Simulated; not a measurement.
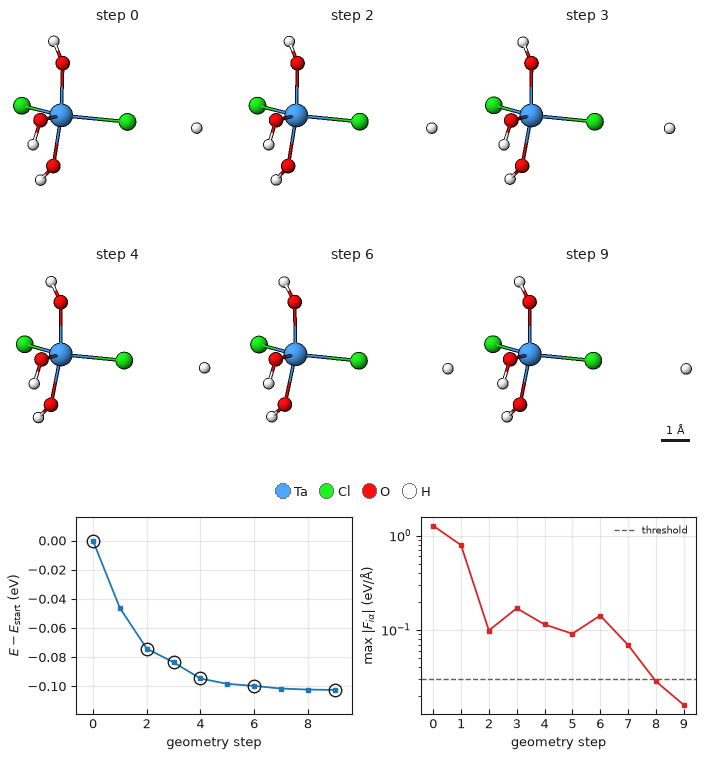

Frames of a relaxation of TaH₄O₃Cl₂ (multiplicity 2), marked on the history of the run. A ball-and-stick model, seen face on.

The run was meant to prepare an end point of a later path (reaction) calculation, from a guessed geometry; whether the relaxed structure still is that end point isn't judged here.

Theory: UKS PBE/def2-SVP.

Input
```yaml
crystal:
  periodic: [false, false, false]
  atoms:
    - { symbol: Ta, position_ang: [-0.057349, -0.007224, -0.003697] }
    - { symbol: Cl, position_ang: [2.361515, 0.235374, -0.028668] }
    - { symbol: O, position_ang: [-0.111646, -0.233243, 1.900006] }
    - { symbol: H, position_ang: [-0.43929, -0.897437, 2.530799] }
    - { symbol: O, position_ang: [-0.18929, -0.182511, -1.895155] }
    - { symbol: H, position_ang: [-0.53364, -0.758856, -2.598674] }
    - { symbol: O, position_ang: [-0.984807, 1.65073, 0.058435] }
    - { symbol: H, position_ang: [-1.198323, 2.016334, 0.939123] }
    - { symbol: Cl, position_ang: [-1.28818, -2.061379, 0.014524] }
    - { symbol: H, position_ang: [4.93111, 0.084911, -0.033294] }
magnetization:
  spin_polarized: true
  initial_magnetization: 1
basis:
  gaussian: { orbitals: def2-SVP }
hamiltonian:
  xc: pbe
relax:
  f_tol: 0.03
  max_steps: 50
```

Command:
```bash
dft run input.yaml --threads 4 --pin off --max-ram 5120MiB --backend cpu --events-out ev --progress --plain --runs-dir out
```

**Describe the path.**

H10 moves most after the best rigid fit: 0.71 Å. By element the largest moves are H 0.71 Å, Cl 0.15 Å, O 0.12 Å, Ta 0.05 Å. Among the contacts that change: Ta1–Cl2 2.431 → 2.324 Å, Ta1–Cl9 2.395 → 2.409 Å, Ta1–O3 1.918 → 1.922 Å. Bond angles that change, for instance: Ta1–O5–H6 142.9° → 138.0°, O7–Ta1–Cl9 119.8° → 123.7°, Ta1–O3–H4 137.2° → 134.0°. Over 9 geometry steps the energy falls by 0.102 eV. Largest force component: 1.3 eV/Å at the start, 0.016 eV/Å at the end. From step 0 to 2: Cl2 moves most (0.10 Å), energy −0.074 eV. From step 2 to 3: H10 moves most (0.10 Å), energy −0.009 eV. From step 3 to 4: H10 moves most (0.19 Å), energy −0.011 eV. From step 4 to 6: H10 moves most (0.31 Å), energy −0.005 eV. From step 6 to 9: H10 moves most (0.12 Å), energy −0.003 eV.

```json
{"step": "0", "E − E(0), eV": "0.0000", "largest force component, eV/Å": "1.2719"}
{"step": "1", "E − E(0), eV": "-0.0462", "largest force component, eV/Å": "0.7914"}
{"step": "2", "E − E(0), eV": "-0.0740", "largest force component, eV/Å": "0.0986"}
{"step": "3", "E − E(0), eV": "-0.0835", "largest force component, eV/Å": "0.1698"}
{"step": "4", "E − E(0), eV": "-0.0946", "largest force component, eV/Å": "0.1142"}
{"step": "5", "E − E(0), eV": "-0.0983", "largest force component, eV/Å": "0.0912"}
{"step": "6", "E − E(0), eV": "-0.0997", "largest force component, eV/Å": "0.1420"}
{"step": "7", "E − E(0), eV": "-0.1015", "largest force component, eV/Å": "0.0693"}
{"step": "8", "E − E(0), eV": "-0.1022", "largest force component, eV/Å": "0.0285"}
{"step": "9", "E − E(0), eV": "-0.1025", "largest force component, eV/Å": "0.0161"}
```

Limits of the set-up: the start holds two separate molecules, 2.6 Å apart at their closest, whose relative position is a soft coordinate and is computed without a dispersion correction.

Timing: the PBE/def2-SVP relaxation behind this (10 atoms in its input) took 33 s (wall time) on 4 threads of Arm Neoverse V2, with a peak memory of 0.24 GiB. The host was shared, and the program was a development build.
